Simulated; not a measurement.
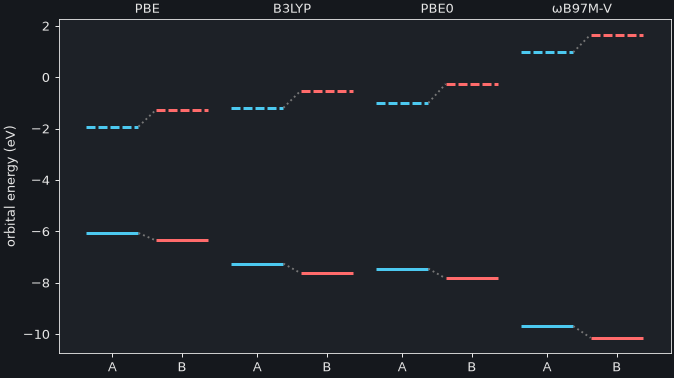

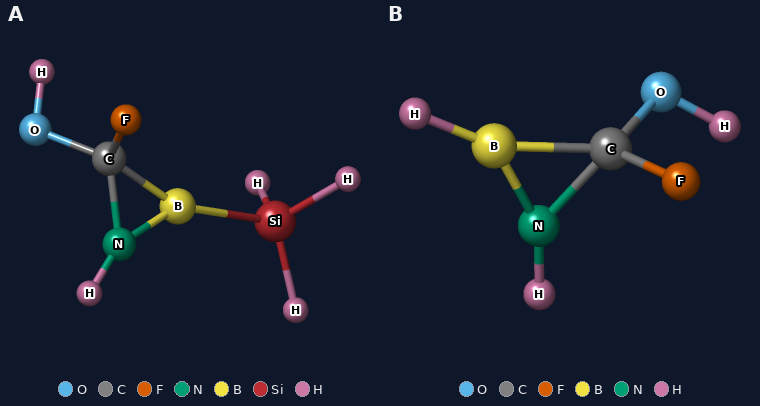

One change: A, CH₅BFNOSi (SMILES O[C@@]1(F)NB1[SiH3]), becomes B, CH₃BFNO (SMILES O[C@@]1(F)BN1). SiH₃ on B is replaced by H. HOMO (solid) and LUMO (dashed) computed in def2-TZVPP at PBE0-D4/def2-TZVP geometries, both minima by their frequencies, gas phase. Empty levels above zero depend strongly on the basis.

Q: What does the change do to HOMO and LUMO?

A: PBE: the HOMO falls by 0.29 eV, the LUMO rises by 0.65 eV, and the separation goes from 4.14 to 5.08 eV. B3LYP: the HOMO falls by 0.37 eV, the LUMO rises by 0.67 eV, and the separation goes from 6.07 to 7.11 eV. PBE0: the HOMO falls by 0.38 eV, the LUMO rises by 0.74 eV, and the separation goes from 6.45 to 7.57 eV. ωB97M-V: the HOMO falls by 0.46 eV, the LUMO rises by 0.69 eV, and the separation goes from 10.66 to 11.81 eV.

Q: Do the functionals agree on the effect?

A: They agree on the direction for both levels; the HOMO shift lies between −0.46 and −0.29 eV and the LUMO shift between 0.65 and 0.74 eV, while the separations themselves differ by up to 6.7 eV between functionals.
